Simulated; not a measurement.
## Electronic structure of CH5AlFN···CH4 in real space

```yaml
atoms:
  - { symbol: Al, position_ang: [-0.8375, 0.7612, 0.1647] }
  - { symbol: C, position_ang: [1.9671, -0.6001, 0.4949] }
  - { symbol: C, position_ang: [-0.7554, 0.3961, -1.7359] }
  - { symbol: F, position_ang: [-0.1240, 2.1226, 0.7865] }
  - { symbol: H, position_ang: [1.0784, -1.0463, 0.9486] }
  - { symbol: N, position_ang: [-1.7640, -0.2094, 1.3089] }
  - { symbol: H, position_ang: [2.8430, -0.9621, 1.0330] }
  - { symbol: H, position_ang: [1.9356, 0.4881, 0.5764] }
  - { symbol: H, position_ang: [2.0355, -0.8935, -0.5520] }
  - { symbol: H, position_ang: [-1.5418, 0.9366, -2.2718] }
  - { symbol: H, position_ang: [-0.8872, -0.6677, -1.9513] }
  - { symbol: H, position_ang: [0.2000, 0.7126, -2.1618] }
  - { symbol: H, position_ang: [-2.2879, -1.0349, 1.0703] }
  - { symbol: H, position_ang: [-1.8618, -0.0032, 2.2895] }
```

The product side of a reaction path; geometry: PBE0-D4/def2-TZVP.

All numbers below come from RKS PBE0-D4/def2-TZVPP.

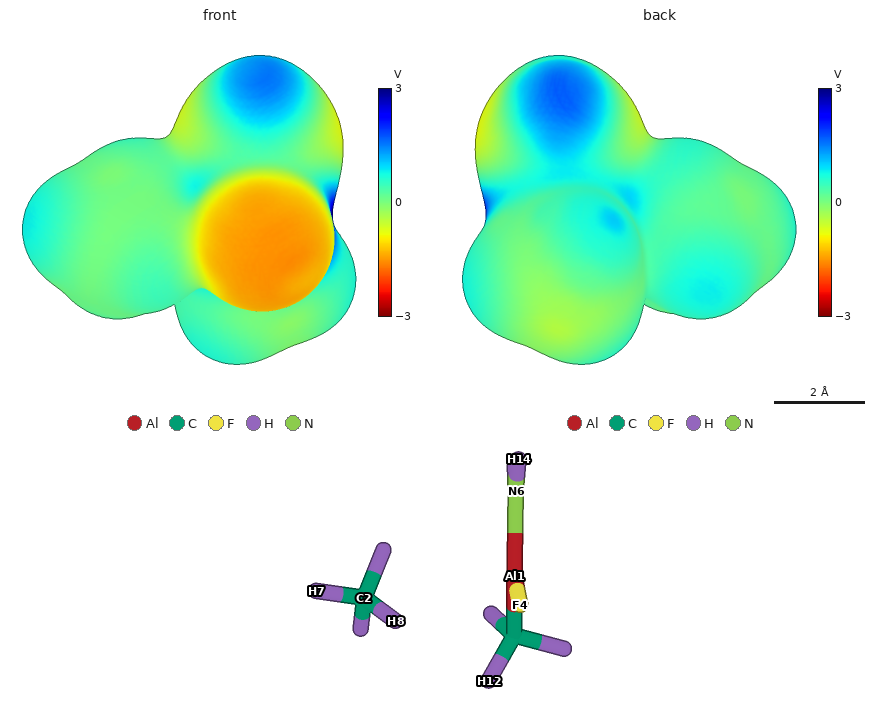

Figure 1. The molecular electrostatic potential painted on the density surface at 0.002 e/bohr³, seen from the front and from behind; red is negative and blue positive. The bare structure is drawn below in the same view.

Question: Which sites attract a positive test charge, and which a negative one?

Answer: A positive charge is drawn to the negative regions and a negative charge to the positive ones. The most negative region (about −1.5 V) lies over F4, the most positive (about +2.4 V) over Al1.

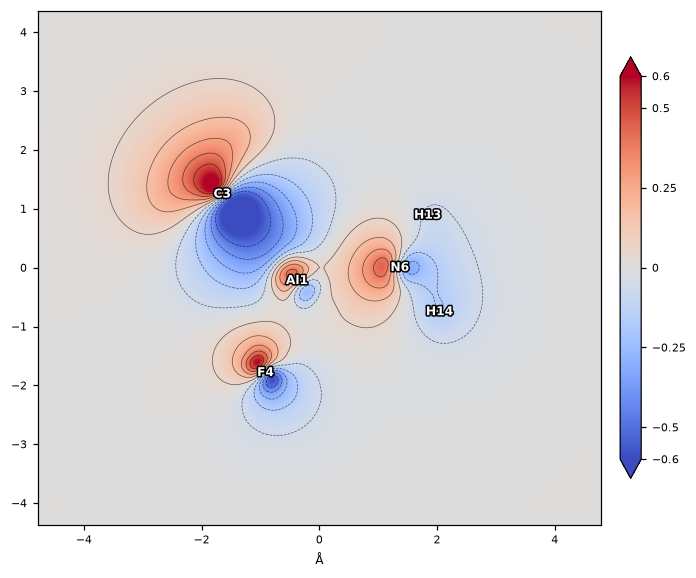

Figure 2. The HOMO−1 on the plane of atoms Al1, N6 and H14 (values in Å⁻³ᐟ²; the overall sign is arbitrary).

Question: Describe this orbital and give its energy.

Answer: It lies mainly on C3 (about 50 %), Al1 (about 20 %) and N6 (about 5 %). Its energy is −8.55 eV.

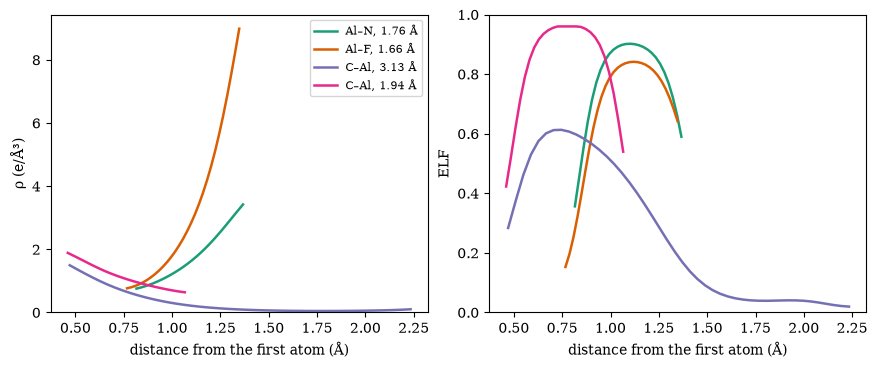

Figure 3. Electron density and electron localisation function along straight lines between neighbouring atoms. The curves leave out the atomic cores.

Question: Compare the contacts.

Answer: Al–N (1.76 Å): ρ at the midpoint is about 0.88 e/Å³; the ELF peaks at about 0.90 in the valence shell of N, 0.7 Å from its nucleus, and is about 0.65 at the midpoint.
Al–F (1.66 Å): ρ at the midpoint is about 0.89 e/Å³; the ELF peaks at about 0.85 in the valence shell of F, 0.5 Å from its nucleus, and is about 0.30 at the midpoint.
C2···Al1 (3.13 Å): the density falls to about 0.05 e/Å³ on the way; the ELF is about 0.05 at the midpoint.
C–Al (1.94 Å): ρ at the midpoint is about 0.74 e/Å³; the ELF peaks at about 0.95 in the valence shell of C, 0.7 Å from its nucleus, and is about 0.85 at the midpoint.

The PBE0-D4/def2-TZVPP run behind this (14 atoms in its input) needed 2 s of wall time on 8 threads of Arm Neoverse V1. The command was `dft run in.yaml --threads 8 --pin off --events-out ev --progress --plain --max-ram 19148MiB`. The host was shared, and the program was a development build.
